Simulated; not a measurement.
## Geometry relaxation, with input and output: LaOF

LaOF (6 atoms in the cell), computed with DFT revPBE + D3(BJ), scalar-relativistic, plane waves, PAW, no spin polarisation.

Figures and captions count atoms from 1; the log counts them from 0 in places.

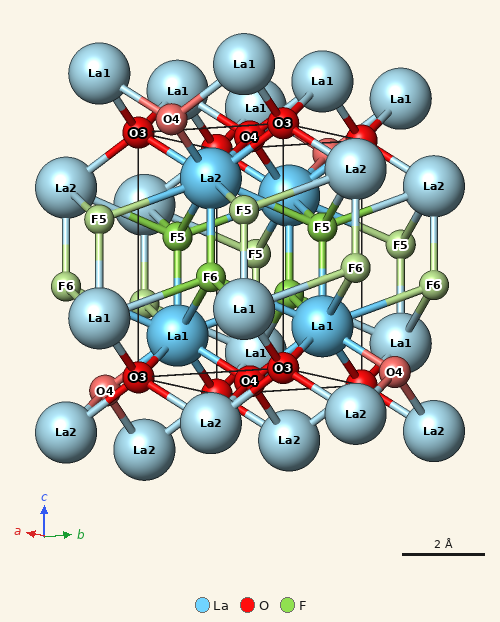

**Figure 1.** The starting structure (ball-and-stick view of the cell of the calculation, seen at an oblique angle; neighbours outside the cell are drawn fainter; atoms are numbered from 1 in the order of the input). An atom can appear more than once, as a periodic image.

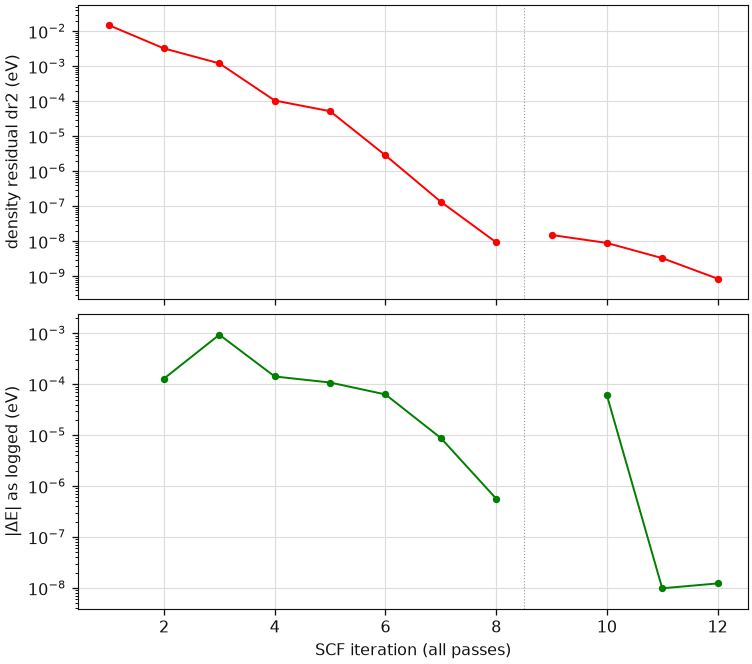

**Figure 2.** Convergence of the self-consistent field: density residual dr2 and size of the energy change against the SCF iteration. The dotted lines part the SCF passes of the relaxation: geometry steps, rejected trials and re-solves on a re-selected basis. The passes take 8 and 4 iterations.

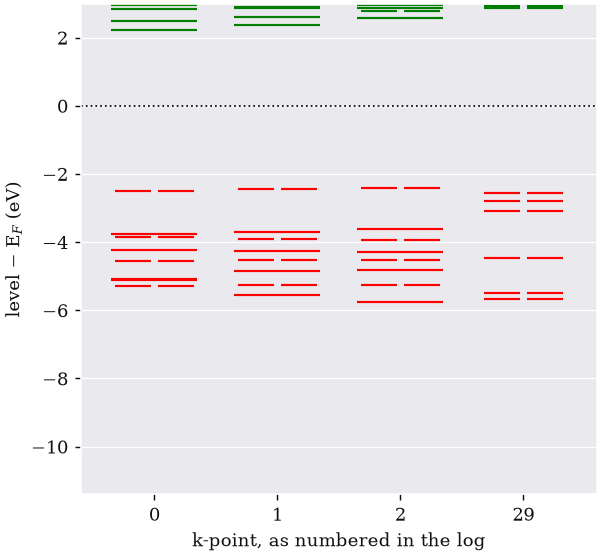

**Figure 3.** Kohn–Sham levels near the Fermi level (dotted) at the few k-points that the log prints; levels within 0.02 eV of each other stand side by side. Among these points the highest filled and lowest empty levels are 4.64 eV apart; the gap on the full mesh, 4.47 eV, has an edge at a point that isn't printed.

The input and output of the run follow.

### Input
```yaml
crystal:
  lattice:
    - [4.0194441655, 0.0, 0.0]
    - [0.0, 4.0194441655, 0.0]
    - [0.0, 0.0, 6.0203028594]
  atoms:
    - { symbol: La, position: [0.5, 0.0, 0.2060546514] }
    - { symbol: La, position: [0.0, 0.5, 0.7939453486] }
    - { symbol: O, position: [0.0, 0.0, 0.0] }
    - { symbol: O, position: [0.5, 0.5, 0.0] }
    - { symbol: F, position: [0.5, 0.0, 0.6097241044] }
    - { symbol: F, position: [0.0, 0.5, 0.3902758956] }
basis:
  ecutwfc: 420
  ecutrho_ratio: 4
kpoints:
  mp_grid: { grid: [6, 6, 4] }
hamiltonian:
  xc: revpbe
  dispersion: d3bj
scf:
  occupations: { method: gaussian, width: 0.05 }
output:
  forces: true
  stress: true
  eigenvalues: true
relax:
  f_tol: 0.02
  max_steps: 40
  cell: { stress_tol: 0.2, fix: [volume] }
```

Launch command:
```bash
dft run input.yaml --threads 8 --pin off --max-ram 12288MiB --backend cpu --events-out ev --progress --plain --runs-dir out
```

### What the program printed
```
Engine: dft, aarch64-unknown-linux-gnu
Pseudopotentials: kind: paw
Pseudopotential: La, paw, valence charge 11, recommended cutoff 420 eV (normal), La.paw
Pseudopotential: O, paw, valence charge 6, recommended cutoff 420 eV (normal), O.paw
Pseudopotential: F, paw, valence charge 7, recommended cutoff 420 eV (normal), F.paw
Functional definition: revPBE
  parameter kappa = 1.245
  parameter beta = 0.06672455060314922
  exchange = pbe_x(kappa = kappa, mu = beta*pi^2/3)
  correlation = pbe_c(beta = beta)
Crystal: 6 atoms, lattice volume = 97.264 Å³
Basis set: ecut = 420 eV, 1901 PW (Γ), exchange–correlation on 54×54×90 points (8 copies of the dense FFT grid, shifted against one another)
Bands: 30, of which v1, the nominal top of the filled ones, is band 24 counted from 1 (23 counted from 0)
Symmetry: 16 space group operations
Space group: P4/nmm (ITA 129), of the structure as read, at distance tolerance 4.6e-5 Å
k-points: 30 of 144
Non-local potential: La, projectors of the file, l = 0: 3, l = 1: 2, l = 2: 2, l = 3: 3
Non-local potential: O, projectors of the file, l = 0: 2, l = 1: 2, l = 2: 1
Non-local potential: F, projectors of the file, l = 0: 2, l = 1: 2, l = 2: 1
PAW form: soft (Blöchl's): semilocal exchange-correlation on the pseudo side does not see the compensation charge
PAW frozen core: La, regenerated for the run's functional, and the local potential with it (the file was generated under x = pbe(κ = 0.804, μ = 0.2195149727645171), c = pbe(β = 0.06672455060314922))
PAW frozen core: O, regenerated for the run's functional, and the local potential with it (the file was generated under x = pbe(κ = 0.804, μ = 0.2195149727645171), c = pbe(β = 0.06672455060314922))
PAW frozen core: F, regenerated for the run's functional, and the local potential with it (the file was generated under x = pbe(κ = 0.804, μ = 0.2195149727645171), c = pbe(β = 0.06672455060314922))
PAW one-centre angular grid: La, 590 points (default); XC on 64 Gauss nodes
PAW one-centre angular grid: O, 110 points (default); XC on 64 Gauss nodes
PAW one-centre angular grid: F, 110 points (default); XC on 64 Gauss nodes
Initial density: superposition of atomic densities (neutral atoms: chi_scale 0, normalization atom), corrected by the library's trained network
Initial wavefunctions: pseudopotential atomic-orbital guess
Functional: x = revpbe(κ = 1.245, μ = 0.2195149727645171), c = pbe(β = 0.06672455060314922)
SCF iter   1: F=—  HF=-15285.248028 eV  |F-HF|=—  |Δ(HF+E_count)|=         —  Δρ=3.67e-3  dr2=1.50e-2  ethr=1.77e-3  ⟨swp⟩=4.9  Hψ=3761  notcnv=0
preconditioner: auto → Resta (q_TF=auto, 2.425 Å⁻¹)  ε∞=4.6  [insulator: Δε(μ)=4.525 eV  Ē_g=13.184 eV  σ=0.050 eV  W_gap=1.00  n_scr=20 (ndim 8)  ℏωp=25.0 eV  f_vac=0.035  D(μ)=0.00/eV (n_scr^D=0)  ε∞_Penn≈4.6]
SCF iter   2: F=—  HF=-15285.247900 eV  |F-HF|=—  |Δ(HF+E_count)|=   1.29e-4  Δρ=1.97e-3  dr2=3.23e-3  ethr=3.12e-5  ⟨swp⟩=3.1  Hψ=1928  notcnv=0  defer=9
SCF iter   3: F=—  HF=-15285.248837 eV  |F-HF|=—  |Δ(HF+E_count)|=   9.37e-4  Δρ=9.48e-4  dr2=1.21e-3  ethr=6.73e-6  ⟨swp⟩=2.7  Hψ=1709  notcnv=0  defer=9
SCF iter   4: F=—  HF=-15285.248979 eV  |F-HF|=—  |Δ(HF+E_count)|=   1.42e-4  Δρ=3.03e-4  dr2=1.05e-4  ethr=2.52e-6  ⟨swp⟩=2.2  Hψ=1363  notcnv=0  defer=9
SCF iter   5: F=—  HF=-15285.249087 eV  |F-HF|=—  |Δ(HF+E_count)|=   1.08e-4  Δρ=2.60e-4  dr2=5.21e-5  ethr=2.18e-7  ⟨swp⟩=2.0  Hψ=1562  notcnv=0  defer=9
SCF iter   6: F=—  HF=-15285.249150 eV  |F-HF|=—  |Δ(HF+E_count)|=   6.31e-5  Δρ=5.71e-5  dr2=2.86e-6  ethr=1.09e-7  ⟨swp⟩=2.0  Hψ=1473  notcnv=0  defer=14
SCF iter   7: F=—  HF=-15285.249159 eV  |F-HF|=—  |Δ(HF+E_count)|=   8.81e-6  Δρ=1.21e-5  dr2=1.35e-7  ethr=5.96e-9  ⟨swp⟩=2.0  Hψ=1543  notcnv=0  defer=14
SCF iter   8: F=-15285.249159 eV  HF=-15285.249159 eV  |F-HF|=3.48e-8  |Δ(HF+E_count)|=   5.68e-7  Δρ=2.95e-6  dr2=9.37e-9  ethr=2.08e-10  ⟨swp⟩=9.8  Hψ=4361  notcnv=0
SCF 1 converged in 8 iterations: F = -15285.249159 eV  dr2 = 9.37e-9
  greatest PAW one-centre occupation: 0.973 electrons in one spin orbital (limit 2), on the La atom at site 1 (counted from 0), in its partial waves of l = 0
relax step   1: F+E_penalty+E_count = -15285.24915925 eV  Δ(F+E_penalty+E_count) = +0.000e0 eV  max|allowed force component| = 1.609e-2 eV/Å  Δτ_max = 0.0000 Å  P = -0.541 GPa  Ω = 97.264 Å³  fix = [volume]  reactions: volume -0.541 GPa  (8 SCF iters, dr2 threshold 1.00e-7 eV, accepted)
Initial density: handed on by an earlier stage of this run
Initial wavefunctions: pseudopotential atomic-orbital guess (no wavefunctions were taken with the density)
iter 1 solved again at ethr=1.64e-7 eV; its pass at ethr=3.10e-3 eV (dr2=7.88e-5 eV) is discarded
SCF iter   1: F=—  HF=-15285.249098 eV  |F-HF|=—  |Δ(HF+E_count)|=         —  Δρ=6.43e-6  dr2=1.52e-8  ethr=1.64e-7  ⟨swp⟩=5.3  Hψ=6688  notcnv=0
eigensolver tolerance schedule: the retry pair's looser diagonalisation over-reported the residual by 5184.12 of it (diagonalisation noise at 0.38 of the residual, at the tolerance the schedule requests for it); recorded, not acted on — ethr = c·dr2/N_el stays at c = 1.0e-1
preconditioner: auto → Resta (q_TF=auto, 2.425 Å⁻¹)  ε∞=4.6  [insulator: Δε(μ)=4.474 eV  Ē_g=13.189 eV  σ=0.050 eV  W_gap=1.00  n_scr=20 (ndim 8)  ℏωp=25.0 eV  f_vac=0.040  D(μ)=0.00/eV (n_scr^D=0)  ε∞_Penn≈4.6]
SCF iter   2: F=—  HF=-15285.249159 eV  |F-HF|=—  |Δ(HF+E_count)|=   6.09e-5  Δρ=3.26e-6  dr2=8.98e-9  ethr=3.17e-11  ⟨swp⟩=3.0  Hψ=2218  notcnv=0
SCF iter   3: F=—  HF=-15285.249159 eV  |F-HF|=—  |Δ(HF+E_count)|=   9.86e-9  Δρ=1.88e-6  dr2=3.31e-9  ethr=1.87e-11  ⟨swp⟩=2.0  Hψ=1092  notcnv=0
SCF iter   4: F=-15285.249159 eV  HF=-15285.249159 eV  |F-HF|=1.32e-9  |Δ(HF+E_count)|=   1.23e-8  Δρ=9.44e-7  dr2=8.58e-10  ethr=2.00e-12  ⟨swp⟩=3.2  Hψ=3896  notcnv=0
SCF 2 converged in 4 iterations: F = -15285.249159 eV  dr2 = 8.58e-10
relax step   2: F+E_penalty+E_count = -15285.24915926 eV  Δ(F+E_penalty+E_count) = -8.482e-9 eV  max|allowed force component| = 1.615e-2 eV/Å  Δτ_max = 0.0000 Å  P = -0.541 GPa  Ω = 97.264 Å³  fix = [volume]  reactions: volume -0.541 GPa  stress off target by 7.78e-3 GPa on what of the cell is left free  SCF on the basis re-selected at this cell (its energy is not comparable with the rows above)  (4 SCF iters)
basis re-selected at this cell: Δ(F+E_penalty+E_count) = -8.482e-9 eV, ΔP = -0.000 GPa vs the last step (what re-selecting the basis moved, of the pressure what is left beyond the Pulay correction that the steps carried, after the strain that the cell walked since its last selection, with what the two solves' SCF thresholds leave and, on support functions, any second-order correction that the steps lacked; it is no measure of the basis error at this ecutwfc). This SCF's stress stands 7.78e-3 GPa from its target on what of the cell is left free (relax.cell.stress_tol is 2.00e-1 GPa) and its largest allowed force component is 1.62e-2 eV/Å (relax.f_tol is 2.00e-2 eV/Å): within both
SCF converged after 4 iterations
Free energy (F): -15285.249159 eV
Harris-Foulkes:  -15285.249159 eV  (|F-HF|=1.32e-9)
Internal energy: -15285.249159 eV  (E = F + TS)
E sigma→0 (E₀):  -15285.249159 eV
Fermi energy:    10.157735 eV
--- Per-component energies (eV) ---
  E_band       = -89.488761
  E_kinetic    = 1153.356642
  E_local      = -2461.979729  (includes V_loc(G=0)·N_el)
  E_nonlocal   = 431.097255
  E_hartree    = 905.286071
  E_xc         = -591.649666
  E_vxc        = -693.533526  (∫ρ·V_xc dr)
  E_paw        = -11568.199832  (= ΣΔE_a)
  E_vpaw       = -329.009813  (= ΣTr[D̂ρ^β])
  E_aug_tail   = 0.008944  (compensation charges beyond the density's cutoff)
  E_ewald      = -3150.844454
  E_disp       = -2.180480  (pairwise vdW)
  E_core_change = -0.143910  (= ΣΔE_core)
  E_smearing   = -0.000000  (= −TS)
  E_closure    = 0.000000  (closes the sum)
  Σ components = -15285.249159   (vs F -15285.249159, Δ=0.00e0)
--- Forces (eV/Å), atoms counted from 1 ---
  atom   1  La     0.00000000     0.00000000     0.01615487
  atom   2  La     0.00000000     0.00000000    -0.01615487
  atom   3  O      0.00000000     0.00000000    -0.00000000
  atom   4  O      0.00000000     0.00000000     0.00000000
  atom   5  F      0.00000000     0.00000000     0.01270128
  atom   6  F      0.00000000     0.00000000    -0.01270128
  max |Σ_I F_I| component: 3.47e-18 eV/Å
--- Stress (GPa, compression-positive) ---
       -0.544735       0.000000       0.000000
        0.000000      -0.544735       0.000000
        0.000000       0.000000      -0.533061
  P = ⅓ Tr σ = -0.5408 GPa (-5.408 kbar)
--- Band table (eV; the first three rows and the last of 30) ---
  k-point 0: bands = ["-21.8034", "-21.5568", "-13.4275", "-13.2321", "-8.9009", "-7.5447", "-5.6427", "-5.6427", "-5.1313", "-5.1291", "-5.1291", "-3.6350", "4.8846", "4.8846", "5.0357", "5.0658", "5.6129", "5.6129", "5.9154", "6.3209", "6.3209", "6.4054", "7.6489", "7.6489", "12.3943", "12.6523", "13.0105", "13.1032", "13.2508", "13.2508"]
  k-point 1: bands = ["-21.7900", "-21.5708", "-13.4279", "-13.2409", "-8.8846", "-7.5445", "-5.6219", "-5.6219", "-5.1532", "-5.1532", "-5.0767", "-3.6776", "4.6167", "4.8942", "4.8942", "5.3161", "5.6308", "5.6308", "5.8985", "6.2644", "6.2644", "6.4674", "7.7066", "7.7066", "12.5426", "12.7686", "13.0202", "13.0549", "13.2494", "13.2494"]
  k-point 2: bands = ["-21.7745", "-21.5867", "-13.4276", "-13.2505", "-8.8679", "-7.5444", "-5.5988", "-5.5988", "-5.1796", "-5.1796", "-5.0196", "-3.7227", "4.4081", "4.9083", "4.9083", "5.3530", "5.6340", "5.6340", "5.8823", "6.2247", "6.2247", "6.5330", "7.7579", "7.7579", "12.7493", "12.9505", "12.9550", "13.0317", "13.1274", "13.2691"]
  k-point 29: bands = ["-21.5751", "-21.5751", "-13.3283", "-13.3283", "-9.2849", "-9.2849", "-5.5982", "-5.5982", "-5.4244", "-5.4244", "-3.3947", "-3.3947", "4.4855", "4.4855", "4.6602", "4.6602", "5.6918", "5.6918", "7.0857", "7.0857", "7.3732", "7.3732", "7.6145", "7.6145", "13.0205", "13.0205", "13.0910", "13.0910", "13.1839", "13.1839"]
--- Relaxed structure (1 steps of the walk, 1 accepted, 1 SCFs on fresh bases) ---
  F+E_penalty+E_count = -15285.24915926 eV   max|allowed force component| = 1.615e-2 eV/Å   (the final SCF, on the basis selected at the relaxed cell)
  cell:  # Å, volume = 97.2636 Å³
    - [4.0194441655, 0.0, 0.0]
    - [0.0, 4.0194441655, 0.0]
    - [0.0, 0.0, 6.0203028594]
  atoms:
    - { symbol: La, position: [0.5, 0.0, 0.2060546514] }
    - { symbol: La, position: [0.0, 0.5, 0.7939453486] }
    - { symbol: O, position: [0.0, 0.0, 0.0] }
    - { symbol: O, position: [0.5, 0.5, 0.0] }
    - { symbol: F, position: [0.5, 0.0, 0.6097241044] }
    - { symbol: F, position: [0.0, 0.5, 0.3902758956] }
```

### Trajectory as extended XYZ (Å, eV, eV/Å), 2 frames, from step=1 to step=2
```
6
Lattice="4.0194 0.0000 0.0000 0.0000 4.0194 0.0000 0.0000 0.0000 6.0203" Properties=species:S:1:pos:R:3:forces:R:3 step=1 energy=-15285.24916 pressure_GPa=-0.54
La    2.0097    0.0000    1.2405    0.0000   0.0000   0.0161
La    0.0000    2.0097    4.7798    0.0000   0.0000  -0.0161
O     0.0000    0.0000    0.0000    0.0000   0.0000   0.0000
O     2.0097    2.0097    0.0000    0.0000   0.0000   0.0000
F     2.0097    0.0000    3.6707    0.0000   0.0000   0.0127
F     0.0000    2.0097    2.3496    0.0000   0.0000  -0.0127
6
Lattice="4.0194 0.0000 0.0000 0.0000 4.0194 0.0000 0.0000 0.0000 6.0203" Properties=species:S:1:pos:R:3:forces:R:3 step=2 energy=-15285.24916 pressure_GPa=-0.54
La    2.0097    0.0000    1.2405    0.0000   0.0000   0.0162
La    0.0000    2.0097    4.7798    0.0000   0.0000  -0.0162
O     0.0000    0.0000    0.0000    0.0000   0.0000   0.0000
O     2.0097    2.0097    0.0000    0.0000   0.0000   0.0000
F     2.0097    0.0000    3.6707    0.0000   0.0000   0.0127
F     0.0000    2.0097    2.3496    0.0000   0.0000  -0.0127
```

### Results in brief

```tsv
quantity	value
outcome	converged
space group (tolerance 0.01 Å)	P4/nmm (129)
electrons treated	48
free energy	−15285.2492 eV
dispersion energy	−2.1805 eV
Fermi energy	10.158 eV
gap on the k-point mesh	4.47 eV
pressure	−0.54 GPa
final volume	97.26 Å³
largest force (length of the vector) at the end	0.016 eV/Å
final cell	a = 4.019 Å, b = 4.019 Å, c = 6.020 Å, α = 90.00°, β = 90.00°, γ = 90.00°
hardware	8 threads of Arm Neoverse V1, 24 GiB of memory available, shared host
wall time	2.6 s (CPU time 17 s)
peak memory	0.55 GiB
```
